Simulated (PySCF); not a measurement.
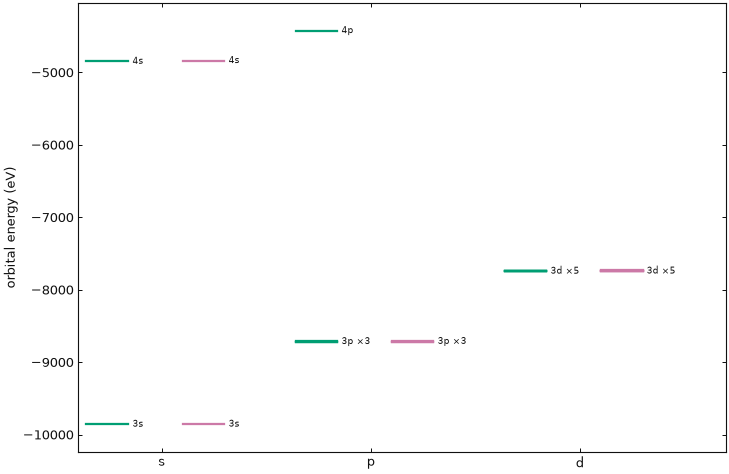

Fig. 1: Orbital energies of the mean field, from the top down to −9857 eV, by angular momentum, α spin at the left of each column and β at the right; ×n counts the orbitals under one label. The highest filled orbital is 4p α at −4424 eV, the lowest empty one p α at −4419 eV.

## Run report: Am⁶⁴⁺, atomic calculation

Am⁶⁴⁺, configuration 1s2 2s2 2p6 3s2 3p6 3d10 4s2 4p1, multiplicity 2. Computed at this level: unrestricted M06-L, even-tempered 18s14p7d4f4g, spin-free X2C-1e, Gaussian nucleus (PySCF).

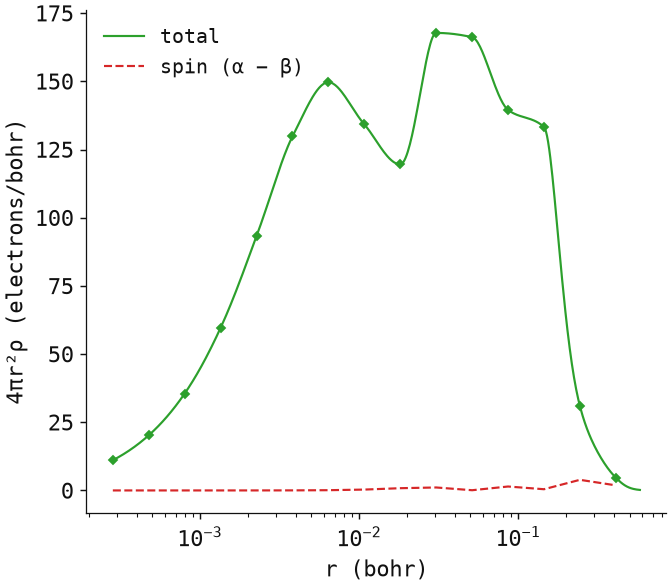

Fig. 2: Spherically averaged radial density 4πr²ρ of the mean field and its spin part; markers are the stored points, which are sparse, and the line is a monotone interpolation between them. The largest stored value is 168 electrons/bohr at r = 0.030 bohr. Root-mean-square radii of the shells: 2s 0.0588, 3d 0.139, 3s 0.148, 3p 0.152, 4s 0.295, 4p 0.309 bohr.

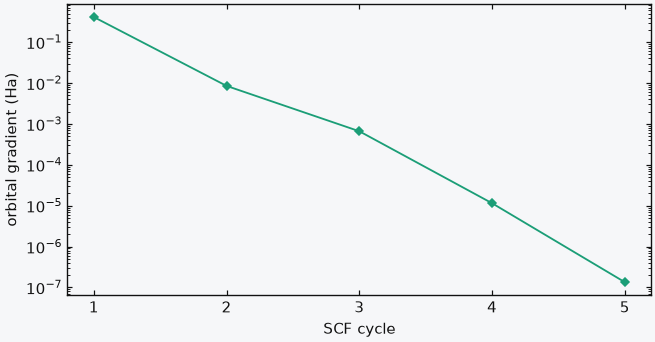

Fig. 3: Convergence: orbital gradient against the SCF cycle. The residual falls at every step. It goes from 0.41 to 1.4×10⁻⁷ in 5 steps.

Input and output of the run follow.

### The input
```python
from pyscf import gto, scf, dft, mp, cc
mol = gto.M(atom="Am 0 0 0", charge=64, spin=1, symmetry="D2h",
            basis=gto.etbs([(0, 18, 10, 2.5), (1, 14, 13, 2.5), (2, 7, 23, 2.5), (3, 4, 61, 2.7), (4, 4, 92, 2.7)]),
            nucmod="G")
mf = dft.UKS(mol, xc="M06L").sfx2c1e()
mf.irrep_nelec = {'Ag': (6, 6), 'B1g': (1, 1), 'B2g': (1, 1), 'B3g': (1, 1), 'B1u': (2, 2), 'B2u': (3, 2), 'B3u': (2, 2)}
mf.kernel()
```

The script is an equivalent of what the driver set up; the driver started from orbitals of its own, so the log can be shorter than this script's would be, and it computed the properties (radii, ⟨L²⟩, response) afterwards. It held the occupations shell by shell, which the script's counts by irreducible representation don't always enforce.

### Log (extracts)
```
damping factor = 0
level_shift factor = 0
DIIS = <class 'pyscf.scf.diis.CDIIS'>
diis_start_cycle = 1
diis_space = 10
diis_damp = 0
SCF conv_tol = 1e-09
SCF conv_tol_grad = None
number electrons alpha = 16  beta = 15
XC functionals = M06L
    Y. Zhao and D. G. Truhlar.,  J. Chem. Phys. 125, 194101 (2006)
    Y. Zhao and D. G. Truhlar.,  J. Chem. Phys. 125, 194101 (2006)
    Y. Zhao and D. G. Truhlar.,  Theor. Chem. Acc. 120, 215 (2008)
cycle= 1 E= -26807.9820213455  delta_E= -0.0158  |g|= 0.411  |ddm|= 0.0694
cycle= 2 E= -26807.9820286756  delta_E= -7.33e-06  |g|= 0.00851  |ddm|= 0.0019
cycle= 3 E= -26807.9820287313  delta_E= -5.57e-08  |g|= 0.000662  |ddm|= 0.000118
cycle= 4 E= -26807.9820287327  delta_E= -1.47e-09  |g|= 1.15e-05  |ddm|= 1.82e-05
cycle= 5 E= -26807.9820287327  delta_E= 7.28e-12  |g|= 1.35e-07  |ddm|= 2.87e-07
converged SCF energy = -26807.9820287327  <S^2> = 0.7501484  2S+1 = 2.0001484
```

### Results in brief

- outcome: converged
- total energy: −26807.9820 hartree
- ⟨S²⟩: 0.750
- ⟨L²⟩: 2.00
- SCF iterations: 5
- hardware: 1 CPU thread, shared host
- CPU time: 7.7 s (integrals apart)

### Notes

Radii and densities are those of the two-component orbitals, without the picture-change correction, so the innermost s shells come out slightly too small (about 1 % for 1s near Z = 40, more for heavier atoms).
